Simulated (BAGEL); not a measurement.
**GaNH3F (SMILES [NH2][GaH][F]): HF/STO-3G (density fitting with qzvpp-jkfit)**

What is the energy change on altering one bond length of GaNH3F at HF/STO-3G (density fitting with qzvpp-jkfit)? 

The calculation is run with BAGEL 1.2.2.

2 further runs of the same task are left out: 1 that didn't finish, 1 set aside as unsound or not needed.

### Step 1. The molecule

GaNH3F has 6 atoms, charge 0, and is taken as a singlet. SMILES: `[NH2][GaH][F]`. The shape comes from GFN2-xTB, which is rough for such elements, and wasn't checked as a minimum.

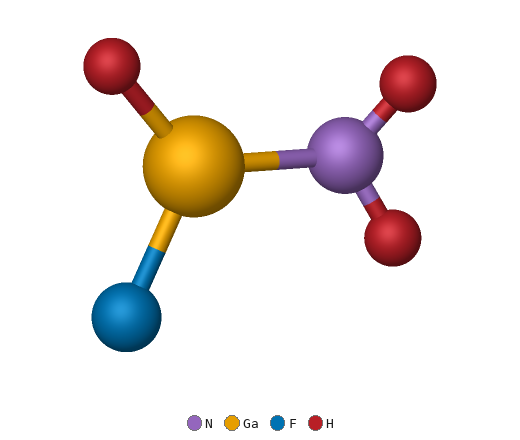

The structure, seen from a chosen angle (nitrogen purple, gallium amber, fluorine blue, hydrogen red).

### Step 2. A single-point energy at HF/STO-3G (density fitting with qzvpp-jkfit)

input.json reads:

```json
{ "bagel": [

{
  "title": "molecule",
  "basis": "sto-3g",
  "df_basis": "qzvpp-jkfit",
  "angstrom": true,
  "geometry": [
    { "atom": "N", "xyz": [   -0.697790,    0.231100,   -0.723710 ] },
    { "atom": "Ga", "xyz": [    0.403260,   -0.094600,    0.689280 ] },
    { "atom": "F", "xyz": [    1.149290,   -1.664870,    0.653660 ] },
    { "atom": "H", "xyz": [   -1.011610,    1.151980,   -1.000660 ] },
    { "atom": "H", "xyz": [   -0.562460,   -0.341490,   -1.551780 ] },
    { "atom": "H", "xyz": [    0.719320,    0.717880,    1.933200 ] }
  ]
},
{ "title": "hf" },
{ "title": "print", "file": "orbitals.molden", "orbitals": true }

]}
```

Command:

```sh
$ BAGEL_NUM_THREADS=1 BAGEL input.json > input.out
```

The program printed:

```text
* using 1 threads per process

  ===============================================================
  ===============================================================

  *** Geometry ***

  { "atom" : "N", "xyz" : [     -1.318632,      0.436716,     -1.367614 ] },
  { "atom" : "Ga", "xyz" : [      0.762051,     -0.178768,      1.302550 ] },
  { "atom" : "F", "xyz" : [      2.171843,     -3.146148,      1.235238 ] },
  { "atom" : "H", "xyz" : [     -1.911666,      2.176927,     -1.890973 ] },
  { "atom" : "H", "xyz" : [     -1.062895,     -0.645323,     -2.932439 ] },
  { "atom" : "H", "xyz" : [      1.359318,      1.356597,      3.653219 ] },

  Number of auxiliary basis functions:      474

  Since a DF basis is specified, we compute 2- and 3-index integrals:
    o Being stored without compression. Storage requirement is 0.004 GB

  Number of basis functions:       31
  Number of electrons      :       50

    * METHOD: MOLECULE                             0.43

  *** RHF ***

  === Nuclear Repulsion ===
   196.7470133965

      * DIIS with orbital gradients will be used.

  === RHF iteration (sto-3g) ===
      0      -2054.34014352          0.01426379           0.05
      1      -2054.41850909          0.00404216           0.05
      2      -2054.42464938          0.00103411           0.05
      3      -2054.42542199          0.00033990           0.04
      4      -2054.42552925          0.00016338           0.05
      5      -2054.42556402          0.00006077           0.05
      6      -2054.42556854          0.00003247           0.04
      7      -2054.42557032          0.00001601           0.05
      8      -2054.42557077          0.00000722           0.05
      9      -2054.42557086          0.00000358           0.05
     10      -2054.42557088          0.00000168           0.05
     11      -2054.42557089          0.00000090           0.05
     12      -2054.42557089          0.00000052           0.05
     13      -2054.42557089          0.00000028           0.06
     14      -2054.42557089          0.00000012           0.04
     15      -2054.42557089          0.00000006           0.04
     16      -2054.42557089          0.00000004           0.04
     17      -2054.42557089          0.00000002           0.04
     18      -2054.42557089          0.00000001           0.06
    * SCF iteration converged.

    * Permanent dipole moment:
           (    0.077410,    -0.511029,     0.339928) a.u.

    * METHOD: HF                                   1.24

    * METHOD: PRINT                                0.00

  ===============================================================
```

It took 2.2 s on 1 thread of Intel Xeon at 2.50GHz (Skylake/Cascade Lake), shared host; peak memory 0.08 GiB.

### Step 3. The distorted shape at the same level

hf.json reads:

```json
{ "bagel": [

{
  "title": "molecule",
  "basis": "sto-3g",
  "df_basis": "qzvpp-jkfit",
  "angstrom": true,
  "geometry": [
    { "atom": "N", "xyz": [      -0.792609,      -0.012645,      -1.096888 ] },
    { "atom": "Ga", "xyz": [       0.308441,      -0.338345,       0.316102 ] },
    { "atom": "F", "xyz": [       1.054471,      -1.908615,       0.280482 ] },
    { "atom": "H", "xyz": [      -1.106429,       0.908235,      -1.373838 ] },
    { "atom": "H", "xyz": [      -0.657279,      -0.585235,      -1.924958 ] },
    { "atom": "H", "xyz": [       0.719320,       0.717880,       1.933200 ] }
  ]
},

{
  "title": "hf"
},

{
  "title": "print",
  "file": "orbitals.molden",
  "orbitals": true
}

]}
```

Command:

```sh
$ BAGEL_NUM_THREADS=1 BAGEL hf.json > hf.out
```

The program printed:

```text
* using 1 threads per process

  ===============================================================
  ===============================================================

  *** Geometry ***

  { "atom" : "N", "xyz" : [     -1.497814,     -0.023896,     -2.072818 ] },
  { "atom" : "Ga", "xyz" : [      0.582869,     -0.639379,      0.597346 ] },
  { "atom" : "F", "xyz" : [      1.992661,     -3.606760,      0.530034 ] },
  { "atom" : "H", "xyz" : [     -2.090848,      1.716315,     -2.596178 ] },
  { "atom" : "H", "xyz" : [     -1.242077,     -1.105934,     -3.637643 ] },
  { "atom" : "H", "xyz" : [      1.359318,      1.356597,      3.653219 ] },

  Number of auxiliary basis functions:      474

  Since a DF basis is specified, we compute 2- and 3-index integrals:
    o Being stored without compression. Storage requirement is 0.004 GB

  Number of basis functions:       31
  Number of electrons      :       50

    * METHOD: MOLECULE                             0.41

  *** RHF ***

  === Nuclear Repulsion ===
   193.8683102143

      * DIIS with orbital gradients will be used.

  === RHF iteration (sto-3g) ===
      0      -2054.27114770          0.01412759           0.06
      1      -2054.34849184          0.00432318           0.05
      2      -2054.35560079          0.00113586           0.05
      3      -2054.35657776          0.00033762           0.05
      4      -2054.35670017          0.00016669           0.05
      5      -2054.35674116          0.00007529           0.05
      6      -2054.35674891          0.00004478           0.06
      7      -2054.35675284          0.00002220           0.04
      8      -2054.35675382          0.00001118           0.04
      9      -2054.35675408          0.00000616           0.04
     10      -2054.35675415          0.00000319           0.04
     11      -2054.35675417          0.00000173           0.04
     12      -2054.35675417          0.00000107           0.04
     13      -2054.35675418          0.00000061           0.04
     14      -2054.35675418          0.00000026           0.04
     15      -2054.35675418          0.00000015           0.04
     16      -2054.35675418          0.00000009           0.05
     17      -2054.35675418          0.00000005           0.06
     18      -2054.35675418          0.00000003           0.05
     19      -2054.35675418          0.00000002           0.05
     20      -2054.35675418          0.00000001           0.05
    * SCF iteration converged.

    * Permanent dipole moment:
           (    0.095286,    -0.491339,     0.377252) a.u.

    * METHOD: HF                                   1.26

    * METHOD: PRINT                                0.00

  ===============================================================
```

It took 2.3 s on 1 thread of Intel Xeon at 2.50GHz (Skylake/Cascade Lake), shared host; peak memory 0.08 GiB.

### Step 4. What came out

At HF/STO-3G (density fitting with qzvpp-jkfit):

```
                                                          quantity           value
                                         first shape: total energy  -2054.42557 Eh
                                        first shape: dipole moment          1.57 D
                                          first shape: HOMO energy        -7.56 eV
                                          first shape: LUMO energy         6.14 eV
                                        first shape: HOMO–LUMO gap        13.70 eV
                                     distorted shape: total energy  -2054.35675 Eh
                                    distorted shape: dipole moment          1.59 D
                                      distorted shape: HOMO energy        -6.95 eV
                                      distorted shape: LUMO energy         6.21 eV
                                    distorted shape: HOMO–LUMO gap        13.17 eV
energy change with the Ga2–H6 bond stretched from 1.519 to 1.975 Å        1.873 eV
```

In words: With the Ga2–H6 bond stretched from 1.519 to 1.975 Å the energy rises by 1.87 eV (43 kcal/mol). The first shape isn't relaxed at this level, so the change isn't measured from a minimum. The minimal basis adds a large error of its own.
